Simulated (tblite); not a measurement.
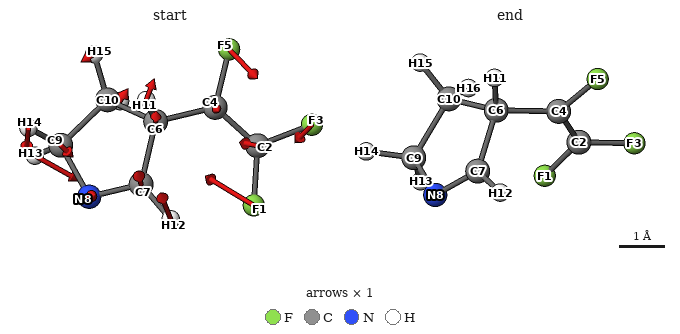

The structure of C6H6F3N before (left) and after (right) a relaxation, at one scale. The red arrows give the displacements, at their true length.

A ball-and-stick model, seen at a tilt.

Method: GFN2-xTB geometry optimisation, gas phase (tblite 0.8.0). 

Summarise the run.

Answer. The energy falls by 0.513 eV in 117 geometry steps. The largest move after the best rigid fit is that of F1, 1.91 Å. Largest moves by element: F 1.91 Å, H 1.21 Å, C 0.68 Å, N 0.38 Å. Among the contacts that change: C2–F3 1.386 → 1.325 Å, C6–C7 1.465 → 1.525 Å, C9–C10 1.498 → 1.550 Å, C9–H13 1.129 → 1.092 Å. Among the angles between lasting bonds that change: C10–C6–H11 105.3° → 112.5°, F3–C2–C4 119.1° → 125.8°, C4–C6–C7 116.9° → 110.8°. Groups turn about C4–C6 by about 65°, C6–C10 by about 35°, C9–C10 by about 30°. The run took 1.2 s on 1 thread of Intel(R) Xeon(R) Processor @ 2.70GHz, with other jobs on the host.
